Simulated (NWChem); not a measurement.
**Single-point calculation of C₂H₄F₂**

C₂H₄F₂, SMILES CC(F)F, computed with r2SCAN/6-31G*, RKS (NWChem 7.3.0).

The geometry comes from this level: PBE0-D4/def2-TZVP.

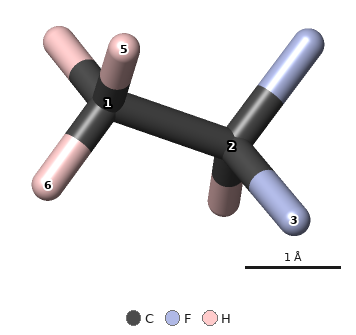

The input geometry (stick view, seen at a tilt; atoms are numbered from 1 in the order of the input). Bond lengths as drawn: C–C 1.50 Å, C–F 1.36 Å and C–H 1.09 to 1.10 Å.

**Input**
```
start mymol
title "C2H4F2 r2SCAN"
memory total 2200 mb

geometry units angstroms noautosym nocenter noautoz
  C     0.003300    0.777600    0.023300
  C    -0.052000   -0.718200   -0.008200
  F     0.925500   -1.243400    0.779100
  F     0.168200   -1.172100   -1.271900
  H     0.981400    1.111900   -0.325400
  H    -0.157200    1.132800    1.041800
  H    -0.771000    1.190600   -0.624000
  H    -1.006100   -1.136400    0.329500
end

basis "ao basis" spherical bse
  * library 6-31G*
end

dft
  xc r2scan
  grid lebedev 75 11
  convergence energy 1e-08
  iterations 100
  mulliken
  print low
end

task dft energy
```

Launch command:
```bash
nwchem mymol.nw > mymol.out
```

**The program's output**
```
Northwest Computational Chemistry Package (NWChem) 7.3.0
             --------------------------------------------------------

           Job information
           ---------------

    nwchem branch   = 7.3.0
    use scalapack   = T
    input           = mymol.nw
    prefix          = mymol.
    data base       = ./mymol.db
    status          = startup
    nproc           =        1

           Memory information
           ------------------

    heap     =     72089594 doubles =      550.0 Mbytes
    stack    =     72089599 doubles =      550.0 Mbytes
    global   =    144179200 doubles =     1100.0 Mbytes (distinct from heap & stack)
    total    =    288358393 doubles =     2200.0 Mbytes
    verify   = yes
    hardfail = no

           Directory information
           ---------------------

  0 permanent = .
  0 scratch   = .

                                NWChem Input Module
                                -------------------

                                   C2H4F2 r2SCAN
                                   -------------

 Scaling coordinates for geometry "geometry" by  1.889725989
 (inverse scale =  0.529177249)

                             Geometry "geometry" -> ""
                             -------------------------

 Output coordinates in angstroms (scale by  1.889725989 to convert to a.u.)

  No.       Tag          Charge          X              Y              Z
 ---- ---------------- ---------- -------------- -------------- --------------
    1 C                    6.0000     0.00330000     0.77760000     0.02330000
    2 C                    6.0000    -0.05200000    -0.71820000    -0.00820000
    3 F                    9.0000     0.92550000    -1.24340000     0.77910000
    4 F                    9.0000     0.16820000    -1.17210000    -1.27190000
    5 H                    1.0000     0.98140000     1.11190000    -0.32540000
    6 H                    1.0000    -0.15720000     1.13280000     1.04180000
    7 H                    1.0000    -0.77100000     1.19060000    -0.62400000
    8 H                    1.0000    -1.00610000    -1.13640000     0.32950000

      Atomic Mass
      -----------

      C                 12.000000
      F                 18.998400
      H                  1.007825

 Effective nuclear repulsion energy (a.u.)     132.7105915330

            Nuclear Dipole moment (a.u.)
            ----------------------------
        X                 Y               Z
 ---------------- ---------------- ----------------
    16.2482419950   -36.0639087113    -7.4128281354

            XYZ format geometry
            -------------------
     8
 geometry
 C                     0.00330000     0.77760000     0.02330000
 C                    -0.05200000    -0.71820000    -0.00820000
 F                     0.92550000    -1.24340000     0.77910000
 F                     0.16820000    -1.17210000    -1.27190000
 H                     0.98140000     1.11190000    -0.32540000
 H                    -0.15720000     1.13280000     1.04180000
 H                    -0.77100000     1.19060000    -0.62400000
 H                    -1.00610000    -1.13640000     0.32950000

 ==============================================================================
                                internuclear distances
 ------------------------------------------------------------------------------
       center one      |      center two      | atomic units |  angstroms
 ------------------------------------------------------------------------------
    2 C                |   1 C                |     2.82921  |     1.49715
    3 F                |   2 C                |     2.57113  |     1.36058
    4 F                |   2 C                |     2.57131  |     1.36068
    5 H                |   1 C                |     2.06147  |     1.09088
    6 H                |   1 C                |     2.06081  |     1.09054
    7 H                |   1 C                |     2.06067  |     1.09046
    8 H                |   2 C                |     2.06943  |     1.09510
 ------------------------------------------------------------------------------
                         number of included internuclear distances:          7
 ==============================================================================

 ==============================================================================
                                 internuclear angles
 ------------------------------------------------------------------------------
        center 1       |       center 2       |       center 3       |  degrees
 ------------------------------------------------------------------------------
    2 C                |   1 C                |   5 H                |   109.42
    2 C                |   1 C                |   6 H                |   109.85
    2 C                |   1 C                |   7 H                |   109.86
    5 H                |   1 C                |   6 H                |   109.31
    5 H                |   1 C                |   7 H                |   109.32
    6 H                |   1 C                |   7 H                |   109.06
    1 C                |   2 C                |   3 F                |   110.30
    1 C                |   2 C                |   4 F                |   110.29
    1 C                |   2 C                |   8 H                |   114.03
    3 F                |   2 C                |   4 F                |   107.00
    3 F                |   2 C                |   8 H                |   107.46
    4 F                |   2 C                |   8 H                |   107.46
 ------------------------------------------------------------------------------
                            number of included internuclear angles:         12
 ==============================================================================

 Summary of "ao basis" -> "" (spherical)
 ------------------------------------------------------------------------------
       Tag                 Description            Shells   Functions and Types
 ---------------- ------------------------------  ------  ---------------------
 *                           6-31G*                   on all atoms

                                 NWChem DFT Module
                                 -----------------

                                   C2H4F2 r2SCAN

                      Basis "ao basis" -> "ao basis" (spherical)
                      -----
  [basis functions not shown]

 Summary of "ao basis" -> "ao basis" (spherical)
 ------------------------------------------------------------------------------
       Tag                 Description            Shells   Functions and Types
 ---------------- ------------------------------  ------  ---------------------
 C                           6-31G*                  6       14   3s2p1d
 F                           6-31G*                  6       14   3s2p1d
 H                           6-31G*                  2        2   2s

  Caching 1-el integrals
   Time after variat. SCF:      0.1

     ---------------------------------------------
      Total Density - Mulliken Population Analysis
     ---------------------------------------------

    Atom       Charge   Shell Charges
 -----------   ------   -------------------------------------------------------
    1 C    6     6.77   2.00  0.73  2.11  0.67  1.24  0.03
    2 C    6     5.04   2.00  0.66  1.41  0.42  0.46  0.09
    3 F    9     9.50   2.00  0.95  3.42  1.01  2.12  0.01
    4 F    9     9.50   2.00  0.95  3.42  1.01  2.12  0.01
    5 H    1     0.77   0.46  0.30
    6 H    1     0.76   0.46  0.30
    7 H    1     0.76   0.46  0.30
    8 H    1     0.89   0.50  0.38
   Time prior to 1st pass:      0.1

           Memory utilization after 1st SCF pass:
           Heap Space remaining (MW):       37.72            37721178
          Stack Space remaining (MW):       72.09            72089036

   convergence    iter        energy       DeltaE   RMS-Dens  Diis-err    time
 ---------------- ----- ----------------- --------- --------- ---------  ------
 d= 0,ls=0.0,diis     1   -278.0654509768 -4.11D+02  1.90D-02  9.07D-01     0.8
 d= 0,ls=0.0,diis     2   -277.9663131972  9.91D-02  1.08D-02  2.20D+00     1.3
 d= 0,ls=0.0,diis     3   -278.1611685733 -1.95D-01  1.48D-03  1.93D-02     1.9
 d= 0,ls=0.0,diis     4   -278.1622112266 -1.04D-03  7.69D-04  4.34D-03     2.5
 d= 0,ls=0.0,diis     5   -278.1626289874 -4.18D-04  1.37D-04  1.05D-04     3.1
  Resetting Diis
 d= 0,ls=0.0,diis     6   -278.1626426204 -1.36D-05  2.37D-05  3.55D-06     3.8
 d= 0,ls=0.0,diis     7   -278.1626430561 -4.36D-07  7.93D-06  1.63D-07     4.5
 d= 0,ls=0.0,diis     8   -278.1626430526  3.56D-09  4.35D-06  1.86D-07     5.1

         Total DFT energy =     -278.162643052565
      One electron energy =     -647.360834826945
           Coulomb energy =      269.686830865732
    Exchange-Corr. energy =      -33.199230624353
 Nuclear repulsion energy =      132.710591533000

 Numeric. integr. density =       34.000011806664

     Total iterative time =      5.0s

     ---------------------------------------------
      Total Density - Mulliken Population Analysis
     ---------------------------------------------

    Atom       Charge   Shell Charges
 -----------   ------   -------------------------------------------------------
    1 C    6     6.61   2.00  0.68  2.14  0.68  1.09  0.03
    2 C    6     5.46   2.00  0.71  1.88  0.33  0.43  0.11
    3 F    9     9.33   2.00  0.94  3.30  1.04  2.04  0.02
    4 F    9     9.33   2.00  0.94  3.30  1.04  2.04  0.02
    5 H    1     0.79   0.52  0.28
    6 H    1     0.81   0.52  0.29
    7 H    1     0.81   0.52  0.29
    8 H    1     0.87   0.55  0.33

     -------------------------------------------
      Total Density - Lowdin Population Analysis
     -------------------------------------------

    Atom       Charge   Shell Charges
 -----------   ------   -------------------------------------------------------
    1 C    6     6.42   1.99  0.57  1.94  0.44  1.42  0.06
    2 C    6     5.85   1.99  0.53  1.68  0.39  1.00  0.27
    3 F    9     9.14   1.99  0.93  3.18  0.83  2.18  0.03
    4 F    9     9.14   1.99  0.93  3.18  0.83  2.18  0.03
    5 H    1     0.84   0.49  0.36
    6 H    1     0.85   0.49  0.36
    7 H    1     0.85   0.49  0.36
    8 H    1     0.89   0.52  0.37

 Task  times  cpu:        5.1s     wall:        5.1s
 Total times  cpu:        5.1s     wall:        5.1s
```

**Key numbers**

| quantity | value |
| --- | --- |
| outcome | converged |
| total energy | −278.162643 hartree |
| hardware | 1 thread of Intel Xeon (Granite Rapids), 64 GiB of memory available, shared host |
| wall time | 5.7 s |
| peak memory | 0.11 GiB |
